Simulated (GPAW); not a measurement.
# Charge redistribution in Si

Si, hexagonal, space group P6₃/mmc (No. 194), with a = 3.857 Å and c = 6.369 Å. Plotted is the density by PBE in GPAW (a 450 eV cutoff and 6 × 6 × 3 k-points) minus the superposed densities of free spherical atoms, in a plane that holds the shortest Si–Si distance. The geometry is the one relaxed with PBE. Red marks more electrons than in the free atoms, blue fewer; grey discs hide the 0.65 Å about each nucleus in or near the plane.

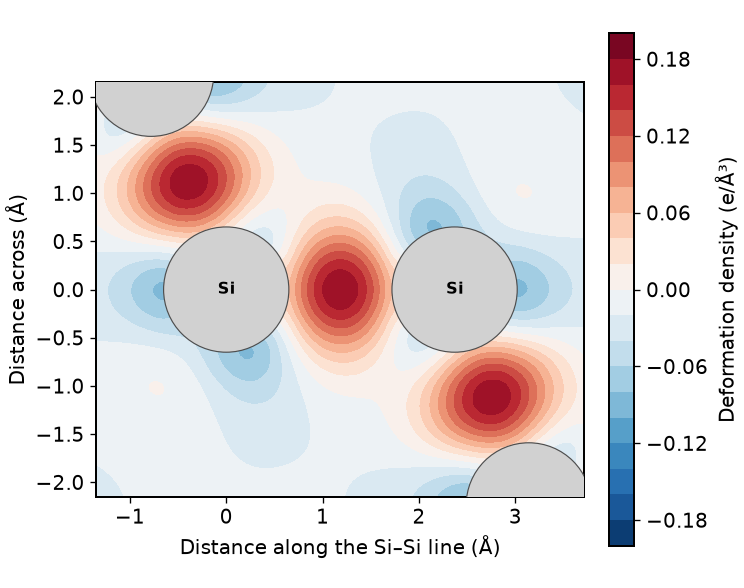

**Does electron density gather or thin out halfway between the two atoms?** It gathers: the map stands at 0.190 e/Å³ there.

**How far apart are the two atoms?** 2.37 Å, read along the horizontal axis.

**By how much does the density change from one colour step to the next?** By 0.02 e/Å³.

Such a ridge between two nuclei is what a covalent bond looks like: electrons are shared there. Si normally takes another structure (Fd3̄m).

Unless a measurement is named, the values are calculated.

Run time: 3.5 s on 4 MPI ranks of Arm Neoverse V2, shared host (GPAW, SCF and density, PBE, Si, 4 atoms, k-mesh 6×6×3, cutoff 450 eV).
